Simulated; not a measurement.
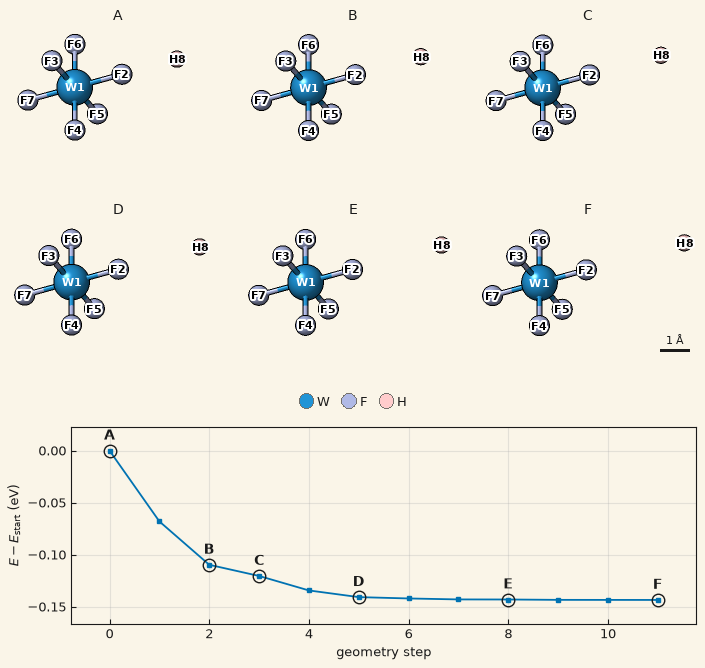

Frames of a relaxation of WHF$_{6}$ (multiplicity 2), marked on the history of the run. Style: ball-and-stick. Shown at a tilt.

The run was meant to prepare an end point of a later path (reaction) calculation, from a guessed geometry; whether the relaxed structure still is that end point isn't judged here.

Theory: UHF/def2-SVP.

Input file:
```yaml
crystal:
  periodic: [false, false, false]
  atoms:
    - { symbol: W, position_ang: [0.0, 0.0, -0.054549] }
    - { symbol: F, position_ang: [0.0, 0.0, 1.782094] }
    - { symbol: F, position_ang: [1.820947, 0.0, -0.055867] }
    - { symbol: F, position_ang: [0.0, 1.820963, -0.045279] }
    - { symbol: F, position_ang: [-1.820947, 0.0, -0.055867] }
    - { symbol: F, position_ang: [0.0, -1.820963, -0.045279] }
    - { symbol: F, position_ang: [0.0, 0.0, -1.872953] }
    - { symbol: H, position_ang: [0.0, 0.0, 3.9177] }
magnetization:
  spin_polarized: true
  initial_magnetization: 1
basis:
  gaussian: { orbitals: def2-SVP }
hamiltonian:
  xc: hf
relax:
  f_tol: 0.03
  max_steps: 50
```

Launched with:
```bash
dft run input.yaml --threads 4 --pin off --max-ram 5120MiB --backend cpu --events-out ev --progress --plain --runs-dir out
```

Describe the path.

Answer. The atom that moves furthest after the best rigid fit is H8 (1.45 Å). By element the largest moves are H 1.45 Å, F 0.22 Å, W 0.20 Å. Near-neighbour distances that change, for instance: W1–F2 1.837 → 1.822 Å. The energy falls by 0.143 eV in 11 geometry steps. Largest force component: 0.91 eV/Å at the start, 0.016 eV/Å at the end. The forces were under the threshold at step 5 (counted from 0), but the run went on from there. Cost: 23 s on 4 threads of Arm Neoverse V1 (shared host), peak memory 0.39 GiB. From step 0 to 2: H8 moves most (0.35 Å), energy −0.110 eV. From step 2 to 3: H8 moves most (0.20 Å), energy −0.011 eV. From step 3 to 5: H8 moves most (0.34 Å), energy −0.020 eV. From step 5 to 8: H8 moves most (0.27 Å), energy −0.002 eV. From step 8 to 11: H8 moves most (0.31 Å), energy 0.000 eV.

| step | E − E(0), eV | largest force component, eV/Å |
| --- | --- | --- |
| 0 | 0.0000 | 0.9081 |
| 1 | -0.0680 | 0.3332 |
| 2 | -0.1097 | 0.1258 |
| 3 | -0.1204 | 0.7517 |
| 4 | -0.1343 | 0.3725 |
| 5 | -0.1408 | 0.0136 |
| 6 | -0.1420 | 0.0674 |
| 7 | -0.1430 | 0.0463 |
| 8 | -0.1430 | 0.0305 |
| 9 | -0.1434 | 0.0182 |
| 10 | -0.1434 | 0.0401 |
| 11 | -0.1435 | 0.0161 |

Limits of the set-up: Hartree-Fock leaves out electron correlation.
